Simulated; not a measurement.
Cl2FHOTi···NH3

```xyz
10

Ti    0.3116   -0.6137   -0.8502
N    -0.2872    0.2661    2.5304
H    -1.1382    0.0563    3.0674
H     0.2611    0.9508    3.0663
Cl    1.9880    0.2401   -2.0224
O    -0.5145    0.6352    0.0026
H    -0.5032    0.6079    1.0796
Cl   -1.1156   -1.7710   -2.0896
F     0.9360   -1.6160    0.4742
H     0.2672   -0.6009    2.4663
```

Method: RKS PBE-D4/def2-SVP.

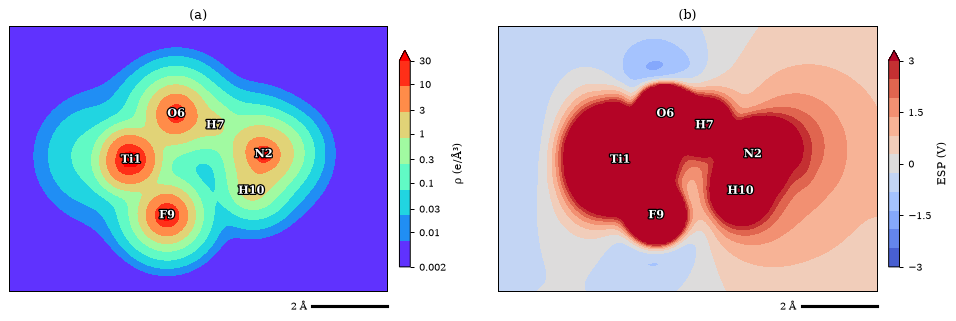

Figure 1. (a) electron density; (b) molecular electrostatic potential on the plane of atoms Ti1, O6 and H7.

### Read the bonding off the picture.

- The section cuts through Ti, N, O, H and F sites.
- N2···H7 (1.51 Å): the density falls to about 0.62 e/Å³ on the way; by its geometry a hydrogen bond between the two molecules, with no shared pair.
- Ti–O (1.72 Å): ρ is about 1.3 e/Å³ halfway.
- Ti–F (1.77 Å): the density is about 0.99 e/Å³ at the midpoint.
- N–H (1.03 Å): the density is about 2.8 e/Å³ at the midpoint.
- O–H (1.08 Å): ρ at the midpoint is about 2.9 e/Å³.
- Outside the dense part of the complex the potential is most negative (−1.4 V) near O6.

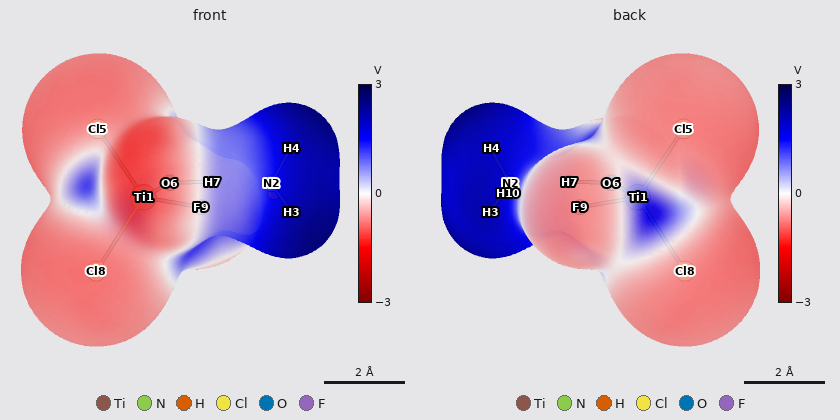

Figure 2. The molecular electrostatic potential painted on the density surface at 0.002 e/bohr³, seen from the front and from behind; red is negative and blue positive.

### Describe the electrostatic potential map.

The most negative region (about −1.2 V, or −28 kcal/mol for a unit charge) lies over O6, the most positive (about +2.6 V, or +60 kcal/mol for a unit charge) over H3 and H4. O6 is a likely acceptor of a hydrogen bond.

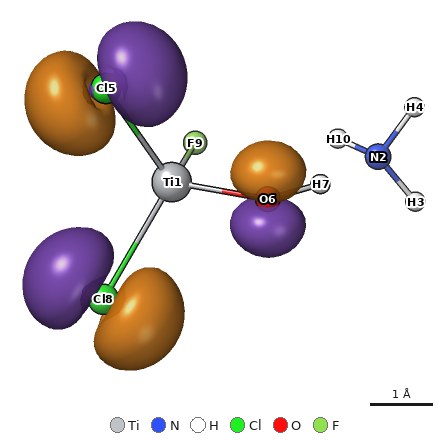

Figure 3. One frontier orbital at ±0.15 Å⁻³ᐟ² (orange and purple are the two phases), seen at a tilt.

### Which orbital is it: HOMO or LUMO?

The HOMO, at −6.96 eV. Its weight (Hirshfeld) is mainly on Cl5 (about 40 %), Cl8 (about 40 %) and O6 (about 15 %); largely a combination of lone pairs on Cl5, Cl8 and O6.

Run time: the PBE-D4/def2-SVP relaxation behind this (10 atoms in its input) needed 25 s on 4 threads of Arm Neoverse V2, with a peak memory of 0.21 GiB. Command: `dft run input.yaml --threads 4 --pin off --max-ram 5120MiB --backend cpu --events-out ev --progress --plain --runs-dir out`. The host was shared, so the time is rough. The program was a development build.
